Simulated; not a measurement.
# BiPbSeOF: complex band structure

Wanted: the relaxed cell of BiPbSeOF, its band edges and its decay constants. It is built by putting Se for part of the O in the BiPbO2F structure of space group Cm, with the volume rescaled by atomic radii. The parent structure comes from the Materials Project.

Main program and level: unnamed code; PBE DFT, plane waves, PAW files, in the first sound run; inputs show where later runs differ.

The structure was built from a prototype and need not be the compound's stable phase.

### Step 1. The starting structure

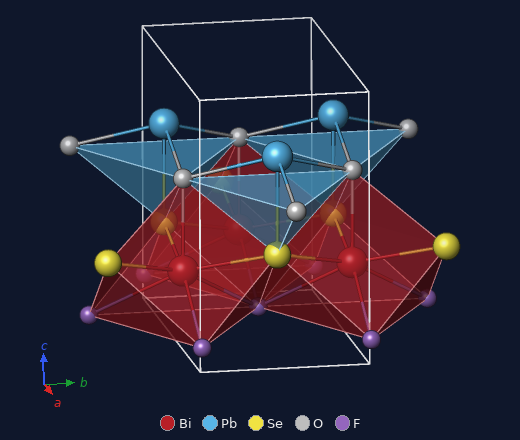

The starting structure, seen slightly off an axis (bismuth red, lead blue, selenium yellow, oxygen light grey, fluorine purple). This picture shows the conventional cell, with its axes. Some periodic images of atoms are drawn too.

### Step 2. Relaxing the new crystal

The substituted atoms don't fit the parent's cell, so cell and atoms relax together. A small smearing keeps the run stable in case the gap closes on the way.

File input.yaml:

```yaml
crystal:
  lattice:
    - [3.6659269026, -2.1221680278, 0.0]
    - [3.6659269026, 2.1221680278, 0.0]
    - [-0.1176666951, 0.0, 6.8936324539]
  atoms:
    - { symbol: Bi, position: [0.701788, 0.701788, 0.291957] }
    - { symbol: Pb, position: [0.378059, 0.378059, 0.744991] }
    - { symbol: Se, position: [0.370593, 0.370593, 0.381471] }
    - { symbol: O, position: [0.707939, 0.707939, 0.63236] }
    - { symbol: F, position: [0.033344, 0.033344, 0.098521] }
kpoints:
  mp_grid: { grid: [6, 6, 4] }
scf:
  occupations: { method: gaussian, width: 0.03 }
hamiltonian:
  xc: pbe
output:
  forces: true
  stress: true
relax:
  f_tol: 0.02
  max_steps: 60
  cell: {}
```

Started as:

```console
$ dft run input.yaml --threads 2 --pin off --max-ram 4096MiB --backend cpu --events-out ev --progress --plain --runs-dir out
```

Numbers of over 12 decimals in the logs are rounded to 6 here.

The log of the run:

```text
Engine: dft, aarch64-unknown-linux-gnu
Pseudopotentials: kind: paw
Pseudopotential: Bi, paw, valence charge 15, recommended cutoff 420 eV (normal), Bi.paw
Pseudopotential: Pb, paw, valence charge 14, recommended cutoff 420 eV (normal), Pb.paw
Pseudopotential: Se, paw, valence charge 16, recommended cutoff 420 eV (normal), Se.paw
Pseudopotential: O, paw, valence charge 6, recommended cutoff 420 eV (normal), O.paw
Pseudopotential: F, paw, valence charge 7, recommended cutoff 420 eV (normal), F.paw
Functional definition: PBE
  parameter kappa = 0.804
  parameter beta = 0.066725
  exchange = pbe_x(kappa = kappa, mu = beta*pi^2/3)
  correlation = pbe_c(beta = beta)
Crystal: 5 atoms, lattice volume = 107.261 Å³
Basis set: ecut = 420 eV, 2079 PW (Γ), exchange–correlation on 60×60×96 points (8 copies of the dense FFT grid, shifted against one another)
Bands: 35, of which v1, the nominal top of the filled ones, is band 29 counted from 1 (28 counted from 0)
Symmetry: 2 space group operations
Space group: Cm (ITA 8), of the structure as read, at distance tolerance 4.8e-5 Å
k-points: 47 of 144 (time reversal used)
Non-local potential: Bi, projectors of the file, l = 0: 2, l = 1: 2, l = 2: 2, l = 3: 2
Non-local potential: Pb, projectors of the file, l = 0: 2, l = 1: 2, l = 2: 2, l = 3: 2
Non-local potential: Se, projectors of the file, l = 0: 2, l = 1: 2, l = 2: 3, l = 3: 1
Non-local potential: O, projectors of the file, l = 0: 2, l = 1: 2, l = 2: 1
Non-local potential: F, projectors of the file, l = 0: 2, l = 1: 2, l = 2: 1
PAW form: soft (Blöchl's): semilocal exchange-correlation on the pseudo side does not see the compensation charge
PAW one-centre angular grid: Bi, 590 points (default); XC on 64 Gauss nodes
PAW one-centre angular grid: Pb, 590 points (default); XC on 64 Gauss nodes
PAW one-centre angular grid: Se, 590 points (default); XC on 64 Gauss nodes
PAW one-centre angular grid: O, 110 points (default); XC on 64 Gauss nodes
PAW one-centre angular grid: F, 110 points (default); XC on 64 Gauss nodes
Initial density: superposition of atomic densities (neutral atoms: chi_scale 0, normalization atom), corrected by the library's trained network
Initial wavefunctions: pseudopotential atomic-orbital guess
Functional: x = pbe(κ = 0.804, μ = 0.219515), c = pbe(β = 0.066725)
SCF iter   1: F=—  HF=-31145.731517 eV  |F-HF|=—  |Δ(HF+E_count)|=         —  Δρ=4.30e-3  dr2=2.59e-2  ethr=1.77e-3  ⟨swp⟩=8.2  Hψ=8042  notcnv=0
preconditioner: auto → Resta (q_TF=auto, 2.463 Å⁻¹)  ε∞=3.3  [insulator: Δε(μ)=1.555 eV  Ē_g=16.212 eV  σ=0.030 eV  W_gap=1.00  n_scr=22 (ndim 8)  ℏωp=24.8 eV  f_vac=0.119  D(μ)=0.00/eV (n_scr^D=0)  ε∞_Penn≈3.3]
SCF iter   2: F=—  HF=-31145.729369 eV  |F-HF|=—  |Δ(HF+E_count)|=   2.15e-3  Δρ=3.53e-3  dr2=9.45e-3  ethr=4.46e-5  ⟨swp⟩=2.7  Hψ=3121  notcnv=0  defer=81
SCF iter   3: F=—  HF=-31145.728037 eV  |F-HF|=—  |Δ(HF+E_count)|=   1.33e-3  Δρ=9.77e-4  dr2=9.04e-4  ethr=1.63e-5  ⟨swp⟩=2.0  Hψ=2595  notcnv=0  defer=81
SCF iter   4: F=—  HF=-31145.728416 eV  |F-HF|=—  |Δ(HF+E_count)|=   3.80e-4  Δρ=6.91e-4  dr2=4.25e-4  ethr=1.56e-6  ⟨swp⟩=2.0  Hψ=2457  notcnv=0  defer=81
SCF iter   5: F=—  HF=-31145.728387 eV  |F-HF|=—  |Δ(HF+E_count)|=   2.88e-5  Δρ=1.19e-4  dr2=1.50e-5  ethr=7.32e-7  ⟨swp⟩=2.0  Hψ=2416  notcnv=0  defer=81
SCF iter   6: F=—  HF=-31145.728418 eV  |F-HF|=—  |Δ(HF+E_count)|=   3.06e-5  Δρ=4.98e-5  dr2=3.38e-6  ethr=2.59e-8  ⟨swp⟩=3.0  Hψ=2927  notcnv=0  defer=81
SCF iter   7: F=—  HF=-31145.728423 eV  |F-HF|=—  |Δ(HF+E_count)|=   5.36e-6  Δρ=1.70e-5  dr2=6.12e-7  ethr=5.84e-9  ⟨swp⟩=2.0  Hψ=2081  notcnv=0  defer=81
SCF iter   8: F=-31145.728424 eV  HF=-31145.728424 eV  |F-HF|=1.19e-8  |Δ(HF+E_count)|=   5.08e-7  Δρ=5.60e-6  dr2=4.14e-8  ethr=1.72e-10  ⟨swp⟩=3.8  Hψ=6800  notcnv=0
SCF 1 converged in 8 iterations: F = -31145.728424 eV  dr2 = 4.14e-8
  greatest PAW one-centre occupation: 1.000 electrons in one spin orbital (limit 2), on the Se atom at site 2 (counted from 0), in its partial waves of l = 2
relax step   1: F+E_penalty+E_count = -31145.72842397 eV  Δ(F+E_penalty+E_count) = +0.000e0 eV  max|allowed force component| = 2.721e0 eV/Å  Δτ_max = 0.0000 Å  P = +14.356 GPa  Ω = 107.261 Å³  (8 SCF iters, dr2 threshold 1.00e-7 eV, accepted)
Crystal: 5 atoms, lattice volume = 118.459 Å³
Basis set: ecut = 420 eV, 2325 PW (Γ), exchange–correlation on 60×60×96 points (8 copies of the dense FFT grid, shifted against one another)
Initial density: handed on by an earlier stage of this run
Initial wavefunctions: those handed on with the density
iter 1 solved again at ethr=8.40e-4 eV; its pass at ethr=3.10e-3 eV (dr2=4.87e-1 eV) is discarded
SCF iter   1: F=—  HF=-31146.696096 eV  |F-HF|=—  |Δ(HF+E_count)|=         —  Δρ=1.80e-2  dr2=4.91e-1  ethr=8.40e-4  ⟨swp⟩=1.0  Hψ=9754  notcnv=0
preconditioner: auto → Resta (q_TF=auto, 2.422 Å⁻¹)  ε∞=3.3  [insulator: Δε(μ)=0.885 eV  Ē_g=15.479 eV  σ=0.030 eV  W_gap=1.00  n_scr=24 (ndim 8)  ℏωp=23.6 eV  f_vac=0.120  D(μ)=0.00/eV (n_scr^D=0)  ε∞_Penn≈3.3]
SCF iter   2: F=—  HF=-31146.629011 eV  |F-HF|=—  |Δ(HF+E_count)|=   6.71e-2  Δρ=1.17e-2  dr2=1.46e-1  ethr=8.40e-4  ⟨swp⟩=3.0  Hψ=3036  notcnv=0
SCF iter   3: F=—  HF=-31146.612711 eV  |F-HF|=—  |Δ(HF+E_count)|=   1.63e-2  Δρ=6.39e-3  dr2=4.71e-2  ethr=2.52e-4  ⟨swp⟩=2.0  Hψ=2571  notcnv=0  defer=77
SCF iter   4: F=—  HF=-31146.609351 eV  |F-HF|=—  |Δ(HF+E_count)|=   3.36e-3  Δρ=2.96e-3  dr2=1.08e-2  ethr=8.12e-5  ⟨swp⟩=2.0  Hψ=1949  notcnv=0  defer=77
SCF iter   5: F=—  HF=-31146.609081 eV  |F-HF|=—  |Δ(HF+E_count)|=   2.70e-4  Δρ=1.18e-3  dr2=1.78e-3  ethr=1.86e-5  ⟨swp⟩=2.0  Hψ=2339  notcnv=0  defer=77
SCF iter   6: F=—  HF=-31146.609485 eV  |F-HF|=—  |Δ(HF+E_count)|=   4.04e-4  Δρ=3.01e-4  dr2=1.85e-4  ethr=3.06e-6  ⟨swp⟩=2.0  Hψ=2371  notcnv=0  defer=77
SCF iter   7: F=—  HF=-31146.609714 eV  |F-HF|=—  |Δ(HF+E_count)|=   2.29e-4  Δρ=8.69e-5  dr2=1.86e-5  ethr=3.18e-7  ⟨swp⟩=2.0  Hψ=2731  notcnv=0  defer=77
SCF iter   8: F=—  HF=-31146.609750 eV  |F-HF|=—  |Δ(HF+E_count)|=   3.59e-5  Δρ=4.62e-5  dr2=3.98e-6  ethr=3.21e-8  ⟨swp⟩=2.0  Hψ=2937  notcnv=0  defer=77
SCF iter   9: F=-31146.609758 eV  HF=-31146.609757 eV  |F-HF|=1.13e-6  |Δ(HF+E_count)|=   6.92e-6  Δρ=1.80e-5  dr2=3.76e-7  ethr=8.62e-10  ⟨swp⟩=3.9  Hψ=7656  notcnv=0
SCF 2 converged in 9 iterations: F = -31146.609758 eV  dr2 = 3.76e-7
[...]
relax step  29: F+E_penalty+E_count = -31147.98838113 eV  Δ(F+E_penalty+E_count) = +3.523e-2 eV  max|allowed force component| = 5.356e-1 eV/Å  Δτ_max = 0.1162 Å  P = -0.180 GPa  Ω = 136.093 Å³  energy of the carried Pulay correction = -8.688e-3 eV  (8 SCF iters, dr2 threshold 5.00e-7 eV, rejected (line search))
relax step  30: F+E_penalty+E_count = -31148.01602631 eV  Δ(F+E_penalty+E_count) = +7.588e-3 eV  max|allowed force component| = 2.510e-1 eV/Å  Δτ_max = 0.0959 Å  P = -0.117 GPa  Ω = 133.761 Å³  energy of the carried Pulay correction = -4.997e-3 eV  (14 SCF iters, rejected (line search))
relax step  31: F+E_penalty+E_count = -31148.02977664 eV  Δ(F+E_penalty+E_count) = -6.162e-3 eV  max|allowed force component| = 4.784e-2 eV/Å  Δτ_max = 0.0360 Å  P = -0.007 GPa  Ω = 135.806 Å³  energy of the carried Pulay correction = -8.246e-3 eV  (12 SCF iters, accepted)
relax step  32: F+E_penalty+E_count = -31148.03163639 eV  Δ(F+E_penalty+E_count) = -1.860e-3 eV  max|allowed force component| = 3.842e-2 eV/Å  Δτ_max = 0.0279 Å  P = +0.073 GPa  Ω = 134.863 Å³  energy of the carried Pulay correction = -6.727e-3 eV  (7 SCF iters, dr2 threshold 1.43e-7 eV, accepted)
relax step  33: F+E_penalty+E_count = -31148.03175919 eV  Δ(F+E_penalty+E_count) = -1.228e-4 eV  max|allowed force component| = 3.311e-3 eV/Å  Δτ_max = 0.0128 Å  P = +0.017 GPa  Ω = 135.207 Å³  energy of the carried Pulay correction = -7.260e-3 eV  (7 SCF iters, dr2 threshold 9.22e-8 eV, accepted)
relax step  34: F+E_penalty+E_count = -31148.08756494 eV  Δ(F+E_penalty+E_count) = -5.581e-2 eV  max|allowed force component| = 8.024e-3 eV/Å  Δτ_max = 0.0000 Å  P = +0.480 GPa  Ω = 135.207 Å³  stress off target by 1.20e0 GPa  SCF on the basis re-selected at this cell (its energy is not comparable with the rows above)  (9 SCF iters)
relax step  35: F+E_penalty+E_count = -31148.10204148 eV  Δ(F+E_penalty+E_count) = -1.448e-2 eV  max|allowed force component| = 8.238e-2 eV/Å  Δτ_max = 0.0501 Å  P = +0.017 GPa  Ω = 137.363 Å³  energy of the carried Pulay correction = -3.031e-3 eV  (8 SCF iters, dr2 threshold 5.00e-7 eV, accepted)
relax step  36: F+E_penalty+E_count = -31148.10247345 eV  Δ(F+E_penalty+E_count) = -4.320e-4 eV  max|allowed force component| = 3.095e-2 eV/Å  Δτ_max = 0.0156 Å  P = -0.050 GPa  Ω = 138.394 Å³  energy of the carried Pulay correction = -4.516e-3 eV  (6 SCF iters, dr2 threshold 4.24e-7 eV, accepted)
relax step  37: F+E_penalty+E_count = -31148.10277119 eV  Δ(F+E_penalty+E_count) = -2.977e-4 eV  max|allowed force component| = 5.695e-3 eV/Å  Δτ_max = 0.0124 Å  P = +0.017 GPa  Ω = 138.317 Å³  energy of the carried Pulay correction = -4.409e-3 eV  (6 SCF iters, dr2 threshold 5.99e-8 eV, accepted)
relax step  38: F+E_penalty+E_count = -31148.10955906 eV  Δ(F+E_penalty+E_count) = -6.788e-3 eV  max|allowed force component| = 5.400e-3 eV/Å  Δτ_max = 0.0000 Å  P = +0.051 GPa  Ω = 138.317 Å³  stress off target by 1.57e-1 GPa  SCF on the basis re-selected at this cell (its energy is not comparable with the rows above)  (9 SCF iters)
relax step  39: F+E_penalty+E_count = -31148.10945874 eV  Δ(F+E_penalty+E_count) = +1.003e-4 eV  max|allowed force component| = 8.010e-3 eV/Å  Δτ_max = 0.0075 Å  P = +0.021 GPa  Ω = 138.686 Å³  energy of the carried Pulay correction = -4.762e-4 eV  (7 SCF iters, dr2 threshold 6.16e-8 eV, accepted)
iter 1 solved again at ethr=2.48e-8 eV; its pass at ethr=3.10e-3 eV (dr2=1.44e-5 eV) is discarded
SCF iter   1: F=—  HF=-31148.109130 eV  |F-HF|=—  |Δ(HF+E_count)|=         —  Δρ=1.01e-4  dr2=4.64e-7  ethr=2.48e-8  ⟨swp⟩=4.0  Hψ=12556  notcnv=0
preconditioner: auto → Resta (q_TF=auto, 2.359 Å⁻¹)  ε∞=2.9  [insulator: Δε(μ)=1.644 eV  Ē_g=15.664 eV  σ=0.030 eV  W_gap=1.00  n_scr=28 (ndim 8)  ℏωp=21.8 eV  f_vac=0.196  D(μ)=0.00/eV (n_scr^D=0)  ε∞_Penn≈2.9]
SCF iter   2: F=—  HF=-31148.109780 eV  |F-HF|=—  |Δ(HF+E_count)|=   6.50e-4  Δρ=5.09e-5  dr2=1.75e-7  ethr=8.00e-10  ⟨swp⟩=2.0  Hψ=2773  notcnv=0
SCF iter   3: F=—  HF=-31148.109958 eV  |F-HF|=—  |Δ(HF+E_count)|=   1.78e-4  Δρ=2.13e-5  dr2=6.40e-8  ethr=3.02e-10  ⟨swp⟩=2.0  Hψ=2491  notcnv=0
SCF iter   4: F=—  HF=-31148.109992 eV  |F-HF|=—  |Δ(HF+E_count)|=   3.41e-5  Δρ=3.12e-6  dr2=9.88e-9  ethr=1.10e-10  ⟨swp⟩=2.0  Hψ=2491  notcnv=0
SCF iter   5: F=—  HF=-31148.109992 eV  |F-HF|=—  |Δ(HF+E_count)|=   1.77e-7  Δρ=7.81e-7  dr2=1.26e-9  ethr=1.70e-11  ⟨swp⟩=2.0  Hψ=2537  notcnv=0
SCF iter   6: F=—  HF=-31148.109992 eV  |F-HF|=—  |Δ(HF+E_count)|=   1.92e-9  Δρ=3.63e-7  dr2=3.83e-10  ethr=2.18e-12  ⟨swp⟩=2.0  Hψ=2119  notcnv=0
SCF iter   7: F=—  HF=-31148.109992 eV  |F-HF|=—  |Δ(HF+E_count)|=   1.09e-9  Δρ=1.64e-7  dr2=6.10e-11  ethr=1.00e-12  ⟨swp⟩=2.0  Hψ=2151  notcnv=0
SCF iter   8: F=-31148.109992 eV  HF=-31148.109992 eV  |F-HF|=1.09e-11  |Δ(HF+E_count)|=  1.16e-10  Δρ=5.21e-8  dr2=3.78e-12  ethr=1.00e-12  ⟨swp⟩=4.8  Hψ=5458  notcnv=0
SCF 40 converged in 8 iterations: F = -31148.109992 eV  dr2 = 3.78e-12
relax step  40: F+E_penalty+E_count = -31148.10999243 eV  Δ(F+E_penalty+E_count) = -5.337e-4 eV  max|allowed force component| = 8.001e-3 eV/Å  Δτ_max = 0.0000 Å  P = +0.023 GPa  Ω = 138.686 Å³  stress off target by 4.93e-2 GPa  SCF on the basis re-selected at this cell (its energy is not comparable with the rows above)  (8 SCF iters)
basis re-selected at this cell: Δ(F+E_penalty+E_count) = -5.337e-4 eV, ΔP = +0.002 GPa vs the last step (what re-selecting the basis moved, of the pressure what is left beyond the Pulay correction that the steps carried, after the strain that the cell walked since its last selection, with what the two solves' SCF thresholds leave and, on support functions, any second-order correction that the steps lacked; it is no m [...]
SCF converged after 8 iterations
Free energy (F): -31148.109992 eV
Harris-Foulkes:  -31148.109992 eV  (|F-HF|=1.09e-11)
Internal energy: -31148.109992 eV  (E = F + TS)
E sigma→0 (E₀):  -31148.109992 eV
Fermi energy:    5.802150 eV
--- Per-component energies (eV) ---
  E_band       = -736.863528
  E_kinetic    = 1084.406096
  E_local      = -7138.136156  (includes V_loc(G=0)·N_el)
  E_nonlocal   = 438.523494
  E_hartree    = 2973.671969
  E_xc         = -629.122139
  E_vxc        = -569.632758  (∫ρ·V_xc dr)
  E_paw        = -23335.872695  (= ΣΔE_a)
  E_vpaw       = -499.371701  (= ΣTr[D̂ρ^β])
  E_aug_tail   = 0.003455  (compensation charges beyond the density's cutoff)
  E_ewald      = -4541.584017
  E_smearing   = -0.000000  (= −TS)
  E_closure    = 0.000000  (closes the sum)
  Σ components = -31148.109992   (vs F -31148.109992, Δ=0.00e0)
--- Forces (eV/Å), atoms counted from 1 ---
  atom   1  Bi     0.00374143     0.00000000    -0.00655014
  atom   2  Pb    -0.00389845     0.00000000    -0.00095909
  atom   3  Se    -0.00082384     0.00000000    -0.00139429
  atom   4  O     -0.00165026     0.00000000     0.00800132
  atom   5  F      0.00263055     0.00000000     0.00090152
  max |Σ_I F_I| component: 6.73e-7 eV/Å
--- Stress (GPa, compression-positive) ---
        0.017719       0.000000       0.008320
        0.000000       0.004941       0.000000
        0.008320       0.000000       0.047083
  P = ⅓ Tr σ = 0.0232 GPa (0.232 kbar)
--- Relaxed structure (36 steps of the walk, 32 accepted, 4 SCFs on fresh bases) ---
  F+E_penalty+E_count = -31148.10999243 eV   max|allowed force component| = 8.001e-3 eV/Å   (the final SCF, on the basis selected at the relaxed cell)
  cell:  # Å, volume = 138.6861 Å³
    - [4.561556, -2.322407, 0.644103]
    - [4.561556, 2.322407, 0.644103]
    - [1.064796, -5.027143070076071e-17, 6.695984]
  atoms:
    - { symbol: Bi, position: [0.749120, 0.749120, 0.365283] }
    - { symbol: Pb, position: [0.418162, 0.418162, 0.839853] }
    - { symbol: Se, position: [0.436731, 0.436731, 0.313775] }
    - { symbol: O, position: [0.664807, 0.664807, 0.682088] }
    - { symbol: F, position: [-0.077098, -0.077098, -0.051699] }
```

The job ended after 6.8 min (2 threads of Arm Neoverse V2, shared host; peak memory 0.53 GiB).

Step by step (22 of 40):

```
step  energy less that of the first step (eV)  largest force component (eV/Å)  pressure (GPa)  volume (Å³)
   1                                   0.0000                          2.7213           14.36       107.26
   3                                  -0.9663                          0.5959           -0.57       117.43
   5                                  -1.1082                          0.7603            1.28       109.57
   7                                  -1.2485                          0.6832            0.67       112.73
   8                                  -1.3796                          0.6013            1.36       114.84
  10                                  -1.7086                          0.7169            2.29       121.54
  12                                  -1.7196                          0.7271           -1.30       127.79
  14                                  -1.9237                          0.1915           -0.12       127.95
  16                                  -1.9594                          0.1002            0.33       129.15
  18                                  -1.9600                          0.0141           -0.06       130.92
 20*                                  -2.1467                          0.0075            1.79       130.73
  21                                  -2.2196                          0.0588            0.80       133.75
  23                                  -2.2550                          0.0723           -0.07       138.69
  25                                  -2.2582                          0.0367           -0.03       139.15
  27                                  -2.2771                          0.2200            0.01       137.50
  29                                  -2.2600                          0.5356           -0.18       136.09
  31                                  -2.3014                          0.0478           -0.01       135.81
  33                                  -2.3033                          0.0033            0.02       135.21
 34*                                  -2.3591                          0.0080            0.48       135.21
  36                                  -2.3740                          0.0310           -0.05       138.39
 38*                                  -2.3811                          0.0054            0.05       138.32
 40*                                  -2.3816                          0.0080            0.02       138.69
```

Relaxation steps marked * repeat the geometry before them on a plane-wave basis chosen anew for their cell, so energy and pressure can jump there. Other such steps can lie between the rows shown. Relaxation steps 6, 12, 29, 30 were tried and not accepted.

Forces are held to the 2 operations that the run works with; a distortion that breaks them can't arise in this run.

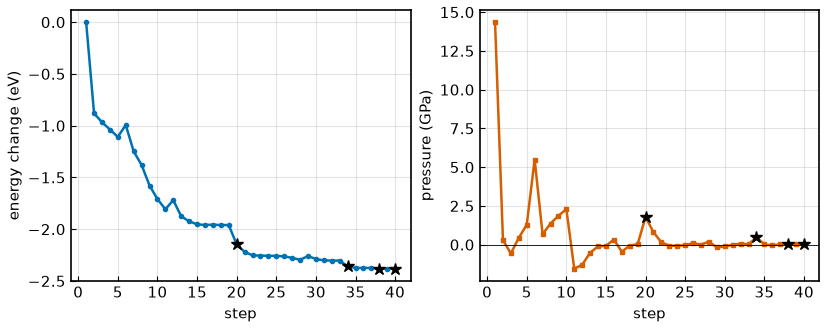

Energy and pressure along the relaxation. Stars mark steps on a basis chosen anew.

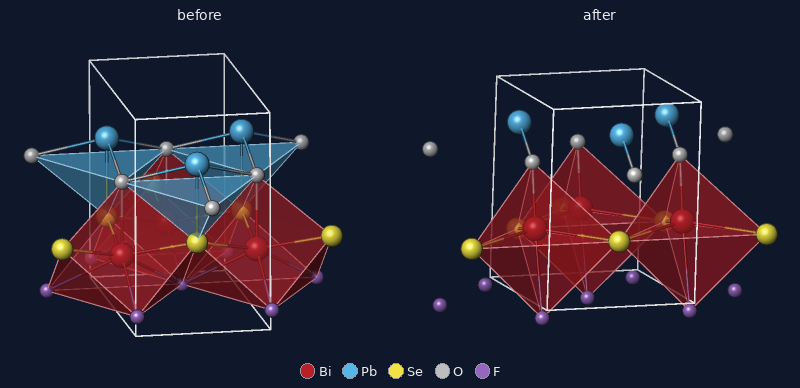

The structure before and after the relaxation, drawn at the same scale. Bonds to atoms that aren't drawn are left out.

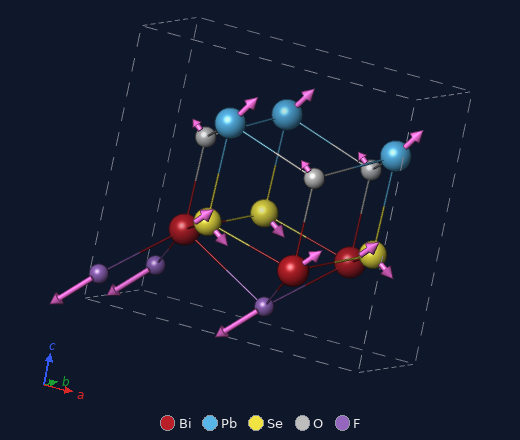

Displacements in the relaxation, scaled, measured against the changing cell; the longest in the cell stands for 1.64 Å. Some periodic images of atoms are drawn too.

```
     cell as run  before  after   change
           a (Å)   4.236  5.159  +21.8 %
           b (Å)   4.236  5.159  +21.8 %
           c (Å)   6.895  6.780   -1.7 %
           α (°)   90.85  74.80  -17.7 %
           β (°)   90.85  74.80  -17.7 %
           γ (°)   60.13  53.51  -11.0 %
volume (Å³/atom)   21.45  27.74  +29.3 %
```

The atoms that moved most (Å, as changes of fractional coordinates times the final cell):

```
atom      dx     dy      dz  length
  F5  -1.168  0.000  -1.148   1.637
 Pb2   0.467  0.000   0.687   0.831
 Bi1   0.510  0.000   0.552   0.751
 Se3   0.531  0.000  -0.368   0.646
  O4  -0.341  0.000   0.277   0.439
```

Final coordinates:

```cif
data_structure
_symmetry_space_group_name_H-M 'P 1'
_symmetry_Int_Tables_number 1
_cell_length_a 5.1591
_cell_length_b 5.1591
_cell_length_c 6.7801
_cell_angle_alpha 74.802
_cell_angle_beta 74.802
_cell_angle_gamma 53.508
_cell_volume 138.69
loop_
_atom_site_label
_atom_site_type_symbol
_atom_site_fract_x
_atom_site_fract_y
_atom_site_fract_z
_atom_site_occupancy
Bi1 Bi 0.74912 0.74912 0.36528 1
Pb2 Pb 0.41816 0.41816 0.83985 1
Se3 Se 0.43673 0.43673 0.31377 1
O4 O 0.66481 0.66481 0.68209 1
F5 F 0.92290 0.92290 0.94830 1
```

Numbers from this step:

```
free energy  : -31148.1100 eV
Fermi energy : 5.802 eV
pressure     : 0.02325 GPa
```

The largest force component on a free atom ends at 0.0080 eV/Å.

[end of part 1 of 3]

[Logs are printed without paths, hosts, clocks, repeated set-up lines and the standing remarks that a program may print on its own settings, such as how far it seeks lower states.]

[Hosts, paths, dates, database ids (printed as entryN), source tags and the programs' standing remarks are cut or masked in the printed files.]
